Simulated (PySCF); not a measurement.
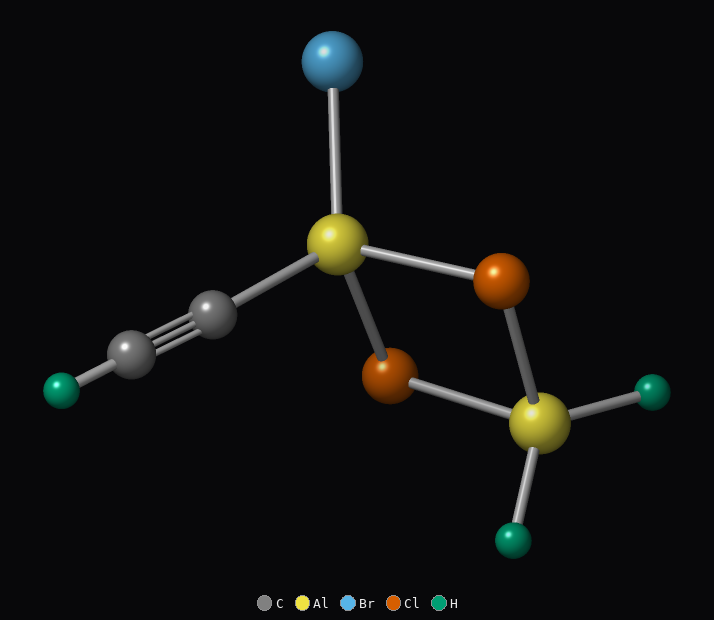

Computed geometry: GFN2-xTB optimisation. No frequency run is at hand to confirm it as a minimum. Properties computed with ωB97X-D/def2-SVPD, gas phase (PySCF 2.14.0). Excitations: vertical, linear response.

### Give the brightest of the 8 lowest singlets at this level.

7.27 eV.

### Give the HOMO energy (Kohn–Sham orbital) at this level.

−10.26 eV.

### Estimate the dipole moment.

1.10 D.

### Give the lowest vertical singlet excitation at this level.

5.89 eV.

The geometry is semi-empirical. Around Al, Br such bond lengths and angles can be off by a tenth of an ångström or more and by several degrees, and values that hang on the shape move with them.

The TDDFT wB97X-D/def2-SVPD run behind this (10 atoms in its input) took 1.7 min of wall time on one thread of Arm Neoverse N1, with a peak memory of 0.92 GiB. The host was shared with other jobs.
